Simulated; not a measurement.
# Molecular dynamics of GaNH$_{4}$O (part 1 of 3)

GaNH$_{4}$O, computed with RKS PBE/def2-SVP.

It belongs to a series of runs on one base structure; here: dynamics from the highest image of the converged band. Figures and captions count atoms from 1; the log counts them from 0 in places.

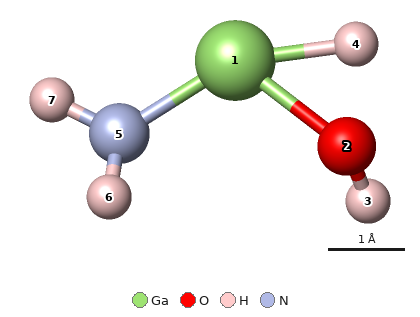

Figure 1. The starting structure (ball-and-stick view, seen at a tilt; atoms are numbered from 1 in the order of the input). Sticks mark near contacts. Bond lengths as drawn: Ga–H 1.62 Å, Ga–N 1.84 Å, Ga–O 2.01 Å, H–N 1.02 to 1.03 Å and H–O 0.98 Å.

### The input
```yaml
crystal:
  periodic: [false, false, false]
  atoms:
    - { symbol: Ga, position_ang: [0.263628, 0.319447, -0.486581] }
    - { symbol: O, position_ang: [0.603536, 0.065718, 1.474909] }
    - { symbol: H, position_ang: [0.506777, -0.857135, 1.797796] }
    - { symbol: H, position_ang: [1.641857, 0.166636, 0.357554] }
    - { symbol: "N", position_ang: [-1.476401, -0.088916, -0.922244] }
    - { symbol: H, position_ang: [-2.195439, -0.021534, -0.192929] }
    - { symbol: H, position_ang: [-1.871159, 0.134386, -1.840105] }
basis:
  gaussian: { orbitals: def2-SVP }
hamiltonian:
  xc: pbe
md:
  timestep: 0.5
  n_steps: 200
  ensemble: nve
  temperature: 300.0
  initial_velocities: maxwell_boltzmann
  seed: 9315
```

Machine: 1 thread of Arm Neoverse V2, 24 GiB of memory available, shared host.

Command:
```bash
dft run input.yaml --threads 1 --pin off --max-ram 2048MiB --backend cpu --events-out ev --progress --plain --runs-dir out
```

### What the program printed
```
Engine: dft, aarch64-unknown-linux-gnu
Functional definition: PBE
  parameter kappa = 0.804
  parameter beta = 0.06672455060314922
  exchange = pbe_x(kappa = kappa, mu = beta*pi^2/3)
  correlation = pbe_c(beta = beta)
902 factors; their error is unknown
mean field evaluation 1: about -55941.6069 eV, gradient 9.1e1 eV
mean field evaluation 2: about -55816.9815 eV, gradient 2.1e2 eV
mean field evaluation 4: about -55952.1233 eV, gradient 5.0e1 eV
mean field evaluation 8: about -55957.7387 eV, gradient 2.7e-1 eV
mean field evaluation 16: about -55957.7019 eV, gradient 1.2e-3 eV
mean field -55957.70188640 eV, -2056.4076148325 hartree, gradient 5.8e-5 eV, S^2 0.000000; 0 other end points of the search recorded, 0 dependent functions left out
the calculation of the forces begins
reference -55957.70192253 eV, -2056.4076161603 hartree; 25, 25 occupied and 55, 55 virtual orbitals, 902 factors
md step     0: t =     0.00 fs  T =   300.0 K  F+E_penalty+E_count = -55957.70188640 eV  E_kin = 0.193890 eV  conserved = -55957.50799640 eV  (29 SCF iters)
these checks for a lower state are left out or cut short: starts, cluster_reference, orbital_swaps, neighbouring_geometries, increment
902 factors; their error is unknown
mean field -55957.69537571 eV, -2056.4073755690 hartree, gradient 2.0e-5 eV, S^2 0.000000; 0 other end points of the search recorded, 0 dependent functions left out
the calculation of the forces begins
reference -55957.69541195 eV, -2056.4073769010 hartree; 25, 25 occupied and 55, 55 virtual orbitals, 902 factors
md step     1: t =     0.50 fs  T =   290.2 K  F+E_penalty+E_count = -55957.69537571 eV  E_kin = 0.187541 eV  conserved = -55957.50783487 eV  (30 SCF iters)
[... from here on the SCF iterations and repeated set-up lines of each step are left out, up to the last step ...]
md step     2: t =     1.00 fs  T =   264.7 K  F+E_penalty+E_count = -55957.67846865 eV  E_kin = 0.171064 eV  conserved = -55957.50740498 eV  (30 SCF iters)
md step     3: t =     1.50 fs  T =   233.6 K  F+E_penalty+E_count = -55957.65789544 eV  E_kin = 0.150996 eV  conserved = -55957.50689967 eV  (30 SCF iters)
md step     4: t =     2.00 fs  T =   209.0 K  F+E_penalty+E_count = -55957.64160136 eV  E_kin = 0.135079 eV  conserved = -55957.50652235 eV  (31 SCF iters)
md step     5: t =     2.50 fs  T =   199.8 K  F+E_penalty+E_count = -55957.63553792 eV  E_kin = 0.129123 eV  conserved = -55957.50641486 eV  (31 SCF iters)
md step     6: t =     3.00 fs  T =   208.6 K  F+E_penalty+E_count = -55957.64142655 eV  E_kin = 0.134822 eV  conserved = -55957.50660504 eV  (30 SCF iters)
md step     7: t =     3.50 fs  T =   231.0 K  F+E_penalty+E_count = -55957.65629780 eV  E_kin = 0.149291 eV  conserved = -55957.50700666 eV  (30 SCF iters)
md step     8: t =     4.00 fs  T =   257.4 K  F+E_penalty+E_count = -55957.67382915 eV  E_kin = 0.166366 eV  conserved = -55957.50746279 eV  (30 SCF iters)
md step     9: t =     4.50 fs  T =   277.0 K  F+E_penalty+E_count = -55957.68683068 eV  E_kin = 0.179031 eV  conserved = -55957.50779999 eV  (30 SCF iters)
md step    10: t =     5.00 fs  T =   281.8 K  F+E_penalty+E_count = -55957.69001330 eV  E_kin = 0.182138 eV  conserved = -55957.50787502 eV  (30 SCF iters)
md step    11: t =     5.50 fs  T =   270.2 K  F+E_penalty+E_count = -55957.68224793 eV  E_kin = 0.174624 eV  conserved = -55957.50762352 eV  (30 SCF iters)
md step    12: t =     6.00 fs  T =   248.2 K  F+E_penalty+E_count = -55957.66750923 eV  E_kin = 0.160395 eV  conserved = -55957.50711380 eV  (29 SCF iters)
md step    13: t =     6.50 fs  T =   227.7 K  F+E_penalty+E_count = -55957.65370560 eV  E_kin = 0.147141 eV  conserved = -55957.50656501 eV  (30 SCF iters)
md step    14: t =     7.00 fs  T =   221.3 K  F+E_penalty+E_count = -55957.64925580 eV  E_kin = 0.142995 eV  conserved = -55957.50626036 eV  (30 SCF iters)
md step    15: t =     7.50 fs  T =   235.8 K  F+E_penalty+E_count = -55957.65879792 eV  E_kin = 0.152425 eV  conserved = -55957.50637327 eV  (30 SCF iters)
md step    16: t =     8.00 fs  T =   268.9 K  F+E_penalty+E_count = -55957.68060922 eV  E_kin = 0.173770 eV  conserved = -55957.50683937 eV  (30 SCF iters)
md step    17: t =     8.50 fs  T =   309.7 K  F+E_penalty+E_count = -55957.70758310 eV  E_kin = 0.200186 eV  conserved = -55957.50739757 eV  (30 SCF iters)
md step    18: t =     9.00 fs  T =   345.7 K  F+E_penalty+E_count = -55957.73116680 eV  E_kin = 0.223406 eV  conserved = -55957.50776102 eV  (30 SCF iters)
md step    19: t =     9.50 fs  T =   368.2 K  F+E_penalty+E_count = -55957.74575666 eV  E_kin = 0.237987 eV  conserved = -55957.50776984 eV  (29 SCF iters)
md step    20: t =    10.00 fs  T =   377.2 K  F+E_penalty+E_count = -55957.75122911 eV  E_kin = 0.243792 eV  conserved = -55957.50743755 eV  (30 SCF iters)
md step    21: t =    10.50 fs  T =   380.4 K  F+E_penalty+E_count = -55957.75279829 eV  E_kin = 0.245884 eV  conserved = -55957.50691407 eV  (30 SCF iters)
md step    22: t =    11.00 fs  T =   390.4 K  F+E_penalty+E_count = -55957.75870258 eV  E_kin = 0.252288 eV  conserved = -55957.50641423 eV  (30 SCF iters)
md step    23: t =    11.50 fs  T =   418.8 K  F+E_penalty+E_count = -55957.77683570 eV  E_kin = 0.270699 eV  conserved = -55957.50613663 eV  (30 SCF iters)
md step    24: t =    12.00 fs  T =   472.6 K  F+E_penalty+E_count = -55957.81163837 eV  E_kin = 0.305453 eV  conserved = -55957.50618505 eV  (29 SCF iters)
md step    25: t =    12.50 fs  T =   550.7 K  F+E_penalty+E_count = -55957.86247546 eV  E_kin = 0.355948 eV  conserved = -55957.50652790 eV  (29 SCF iters)
md step    26: t =    13.00 fs  T =   645.4 K  F+E_penalty+E_count = -55957.92412659 eV  E_kin = 0.417109 eV  conserved = -55957.50701806 eV  (30 SCF iters)
md step    27: t =    13.50 fs  T =   745.2 K  F+E_penalty+E_count = -55957.98909957 eV  E_kin = 0.481645 eV  conserved = -55957.50745476 eV  (29 SCF iters)
md step    28: t =    14.00 fs  T =   840.4 K  F+E_penalty+E_count = -55958.05080559 eV  E_kin = 0.543152 eV  conserved = -55957.50765349 eV  (30 SCF iters)
md step    29: t =    14.50 fs  T =   926.7 K  F+E_penalty+E_count = -55958.10646653 eV  E_kin = 0.598955 eV  conserved = -55957.50751166 eV  (29 SCF iters)
md step    30: t =    15.00 fs  T =  1008.2 K  F+E_penalty+E_count = -55958.15867110 eV  E_kin = 0.651600 eV  conserved = -55957.50707104 eV  (29 SCF iters)
md step    31: t =    15.50 fs  T =  1095.6 K  F+E_penalty+E_count = -55958.21461983 eV  E_kin = 0.708075 eV  conserved = -55957.50654433 eV  (29 SCF iters)
md step    32: t =    16.00 fs  T =  1201.5 K  F+E_penalty+E_count = -55958.28277151 eV  E_kin = 0.776534 eV  conserved = -55957.50623793 eV  (28 SCF iters)
md step    33: t =    16.50 fs  T =  1333.4 K  F+E_penalty+E_count = -55958.36816183 eV  E_kin = 0.861789 eV  conserved = -55957.50637245 eV  (28 SCF iters)
md step    34: t =    17.00 fs  T =  1488.7 K  F+E_penalty+E_count = -55958.46908610 eV  E_kin = 0.962157 eV  conserved = -55957.50692863 eV  (29 SCF iters)
md step    35: t =    17.50 fs  T =  1655.2 K  F+E_penalty+E_count = -55958.57739024 eV  E_kin = 1.069731 eV  conserved = -55957.50765945 eV  (29 SCF iters)
md step    36: t =    18.00 fs  T =  1816.4 K  F+E_penalty+E_count = -55958.68218978 eV  E_kin = 1.173934 eV  conserved = -55957.50825574 eV  (29 SCF iters)
md step    37: t =    18.50 fs  T =  1959.0 K  F+E_penalty+E_count = -55958.77461043 eV  E_kin = 1.266096 eV  conserved = -55957.50851418 eV  (27 SCF iters)
md step    38: t =    19.00 fs  T =  2077.4 K  F+E_penalty+E_count = -55958.85100252 eV  E_kin = 1.342603 eV  conserved = -55957.50839971 eV  (29 SCF iters)
md step    39: t =    19.50 fs  T =  2174.7 K  F+E_penalty+E_count = -55958.91352541 eV  E_kin = 1.405496 eV  conserved = -55957.50802891 eV  (27 SCF iters)
md step    40: t =    20.00 fs  T =  2260.2 K  F+E_penalty+E_count = -55958.96835421 eV  E_kin = 1.460748 eV  conserved = -55957.50760622 eV  (27 SCF iters)
md step    41: t =    20.50 fs  T =  2344.3 K  F+E_penalty+E_count = -55959.02245925 eV  E_kin = 1.515110 eV  conserved = -55957.50734918 eV  (28 SCF iters)
md step    42: t =    21.00 fs  T =  2433.5 K  F+E_penalty+E_count = -55959.08019126 eV  E_kin = 1.572792 eV  conserved = -55957.50739892 eV  (29 SCF iters)
md step    43: t =    21.50 fs  T =  2527.2 K  F+E_penalty+E_count = -55959.14107764 eV  E_kin = 1.633324 eV  conserved = -55957.50775387 eV  (29 SCF iters)
md step    44: t =    22.00 fs  T =  2617.3 K  F+E_penalty+E_count = -55959.19983765 eV  E_kin = 1.691568 eV  conserved = -55957.50826948 eV  (27 SCF iters)
md step    45: t =    22.50 fs  T =  2692.1 K  F+E_penalty+E_count = -55959.24862414 eV  E_kin = 1.739899 eV  conserved = -55957.50872540 eV  (28 SCF iters)
md step    46: t =    23.00 fs  T =  2741.1 K  F+E_penalty+E_count = -55959.28046271 eV  E_kin = 1.771543 eV  conserved = -55957.50891989 eV  (27 SCF iters)
md step    47: t =    23.50 fs  T =  2759.8 K  F+E_penalty+E_count = -55959.29241514 eV  E_kin = 1.783665 eV  conserved = -55957.50875037 eV  (27 SCF iters)
md step    48: t =    24.00 fs  T =  2752.4 K  F+E_penalty+E_count = -55959.28716616 eV  E_kin = 1.778895 eV  conserved = -55957.50827098 eV  (27 SCF iters)
md step    49: t =    24.50 fs  T =  2730.1 K  F+E_penalty+E_count = -55959.27217661 eV  E_kin = 1.764487 eV  conserved = -55957.50768921 eV  (27 SCF iters)
md step    50: t =    25.00 fs  T =  2706.5 K  F+E_penalty+E_count = -55959.25647023 eV  E_kin = 1.749187 eV  conserved = -55957.50728293 eV  (29 SCF iters)
md step    51: t =    25.50 fs  T =  2691.0 K  F+E_penalty+E_count = -55959.24641826 eV  E_kin = 1.739174 eV  conserved = -55957.50724380 eV  (28 SCF iters)
md step    52: t =    26.00 fs  T =  2684.9 K  F+E_penalty+E_count = -55959.24283914 eV  E_kin = 1.735277 eV  conserved = -55957.50756168 eV  (28 SCF iters)
md step    53: t =    26.50 fs  T =  2681.5 K  F+E_penalty+E_count = -55959.24111312 eV  E_kin = 1.733071 eV  conserved = -55957.50804252 eV  (28 SCF iters)
md step    54: t =    27.00 fs  T =  2670.0 K  F+E_penalty+E_count = -55959.23407188 eV  E_kin = 1.725634 eV  conserved = -55957.50843767 eV  (30 SCF iters)
md step    55: t =    27.50 fs  T =  2641.5 K  F+E_penalty+E_count = -55959.21578528 eV  E_kin = 1.707212 eV  conserved = -55957.50857283 eV  (30 SCF iters)
md step    56: t =    28.00 fs  T =  2593.0 K  F+E_penalty+E_count = -55959.18427919 eV  E_kin = 1.675874 eV  conserved = -55957.50840554 eV  (30 SCF iters)
md step    57: t =    28.50 fs  T =  2528.6 K  F+E_penalty+E_count = -55959.14225154 eV  E_kin = 1.634239 eV  conserved = -55957.50801252 eV  (30 SCF iters)
md step    58: t =    29.00 fs  T =  2457.6 K  F+E_penalty+E_count = -55959.09589974 eV  E_kin = 1.588351 eV  conserved = -55957.50754879 eV  (30 SCF iters)
md step    59: t =    29.50 fs  T =  2390.9 K  F+E_penalty+E_count = -55959.05246957 eV  E_kin = 1.545269 eV  conserved = -55957.50720048 eV  (27 SCF iters)
md step    60: t =    30.00 fs  T =  2336.7 K  F+E_penalty+E_count = -55959.01733195 eV  E_kin = 1.510213 eV  conserved = -55957.50711855 eV  (29 SCF iters)
md step    61: t =    30.50 fs  T =  2296.6 K  F+E_penalty+E_count = -55958.99164334 eV  E_kin = 1.484294 eV  conserved = -55957.50734941 eV  (29 SCF iters)
md step    62: t =    31.00 fs  T =  2265.0 K  F+E_penalty+E_count = -55958.97164596 eV  E_kin = 1.463842 eV  conserved = -55957.50780423 eV  (29 SCF iters)
md step    63: t =    31.50 fs  T =  2230.8 K  F+E_penalty+E_count = -55958.95005914 eV  E_kin = 1.441766 eV  conserved = -55957.50829325 eV  (29 SCF iters)
md step    64: t =    32.00 fs  T =  2182.3 K  F+E_penalty+E_count = -55958.91901496 eV  E_kin = 1.410402 eV  conserved = -55957.50861311 eV  (28 SCF iters)
md step    65: t =    32.50 fs  T =  2111.4 K  F+E_penalty+E_count = -55958.87323668 eV  E_kin = 1.364605 eV  conserved = -55957.50863150 eV  (28 SCF iters)
md step    66: t =    33.00 fs  T =  2017.3 K  F+E_penalty+E_count = -55958.81211529 eV  E_kin = 1.303769 eV  conserved = -55957.50834621 eV  (29 SCF iters)
md step    67: t =    33.50 fs  T =  1906.0 K  F+E_penalty+E_count = -55958.73976784 eV  E_kin = 1.231874 eV  conserved = -55957.50789353 eV  (29 SCF iters)
md step    68: t =    34.00 fs  T =  1787.8 K  F+E_penalty+E_count = -55958.66295817 eV  E_kin = 1.155467 eV  conserved = -55957.50749069 eV  (29 SCF iters)
md step    69: t =    34.50 fs  T =  1671.8 K  F+E_penalty+E_count = -55958.58779483 eV  E_kin = 1.080473 eV  conserved = -55957.50732192 eV  (29 SCF iters)
md step    70: t =    35.00 fs  T =  1561.9 K  F+E_penalty+E_count = -55958.51691136 eV  E_kin = 1.009474 eV  conserved = -55957.50743775 eV  (29 SCF iters)
md step    71: t =    35.50 fs  T =  1455.9 K  F+E_penalty+E_count = -55958.44865114 eV  E_kin = 0.940919 eV  conserved = -55957.50773255 eV  (29 SCF iters)
md step    72: t =    36.00 fs  T =  1347.0 K  F+E_penalty+E_count = -55958.37861033 eV  E_kin = 0.870593 eV  conserved = -55957.50801694 eV  (30 SCF iters)
md step    73: t =    36.50 fs  T =  1229.2 K  F+E_penalty+E_count = -55958.30252415 eV  E_kin = 0.794410 eV  conserved = -55957.50811389 eV  (30 SCF iters)
md step    74: t =    37.00 fs  T =  1100.2 K  F+E_penalty+E_count = -55958.21897425 eV  E_kin = 0.711037 eV  conserved = -55957.50793682 eV  (29 SCF iters)
md step    75: t =    37.50 fs  T =   964.4 K  F+E_penalty+E_count = -55958.13077061 eV  E_kin = 0.623267 eV  conserved = -55957.50750326 eV  (29 SCF iters)
md step    76: t =    38.00 fs  T =   832.1 K  F+E_penalty+E_count = -55958.04471341 eV  E_kin = 0.537799 eV  conserved = -55957.50691392 eV  (30 SCF iters)
md step    77: t =    38.50 fs  T =   717.4 K  F+E_penalty+E_count = -55957.97000862 eV  E_kin = 0.463684 eV  conserved = -55957.50632485 eV  (30 SCF iters)
md step    78: t =    39.00 fs  T =   634.2 K  F+E_penalty+E_count = -55957.91581160 eV  E_kin = 0.409903 eV  conserved = -55957.50590829 eV  (28 SCF iters)
md step    79: t =    39.50 fs  T =   592.2 K  F+E_penalty+E_count = -55957.88854129 eV  E_kin = 0.382744 eV  conserved = -55957.50579727 eV  (28 SCF iters)
md step    80: t =    40.00 fs  T =   593.9 K  F+E_penalty+E_count = -55957.88984477 eV  E_kin = 0.383819 eV  conserved = -55957.50602554 eV  (28 SCF iters)
md step    81: t =    40.50 fs  T =   633.8 K  F+E_penalty+E_count = -55957.91611159 eV  E_kin = 0.409610 eV  conserved = -55957.50650153 eV  (30 SCF iters)
md step    82: t =    41.00 fs  T =   700.7 K  F+E_penalty+E_count = -55957.95990528 eV  E_kin = 0.452864 eV  conserved = -55957.50704159 eV  (29 SCF iters)
md step    83: t =    41.50 fs  T =   781.9 K  F+E_penalty+E_count = -55958.01278770 eV  E_kin = 0.505337 eV  conserved = -55957.50745109 eV  (29 SCF iters)
md step    84: t =    42.00 fs  T =   867.5 K  F+E_penalty+E_count = -55958.06830699 eV  E_kin = 0.560695 eV  conserved = -55957.50761212 eV  (29 SCF iters)
md step    85: t =    42.50 fs  T =   953.5 K  F+E_penalty+E_count = -55958.12380622 eV  E_kin = 0.616268 eV  conserved = -55957.50753796 eV  (29 SCF iters)
md step    86: t =    43.00 fs  T =  1041.1 K  F+E_penalty+E_count = -55958.18022887 eV  E_kin = 0.672865 eV  conserved = -55957.50736342 eV  (30 SCF iters)
md step    87: t =    43.50 fs  T =  1133.9 K  F+E_penalty+E_count = -55958.24009115 eV  E_kin = 0.732825 eV  conserved = -55957.50726629 eV  (28 SCF iters)
md step    88: t =    44.00 fs  T =  1233.9 K  F+E_penalty+E_count = -55958.30481060 eV  E_kin = 0.797448 eV  conserved = -55957.50736289 eV  (28 SCF iters)
md step    89: t =    44.50 fs  T =  1338.8 K  F+E_penalty+E_count = -55958.37292629 eV  E_kin = 0.865275 eV  conserved = -55957.50765124 eV  (28 SCF iters)
md step    90: t =    45.00 fs  T =  1442.2 K  F+E_penalty+E_count = -55958.44009026 eV  E_kin = 0.932064 eV  conserved = -55957.50802584 eV  (30 SCF iters)
```

Timing: the PBE/def2-SVP dynamics run behind this (7 atoms in its input) needed 5.8 min of wall time on one thread of Arm Neoverse V2. The machine was shared with other jobs. The program was a development build.
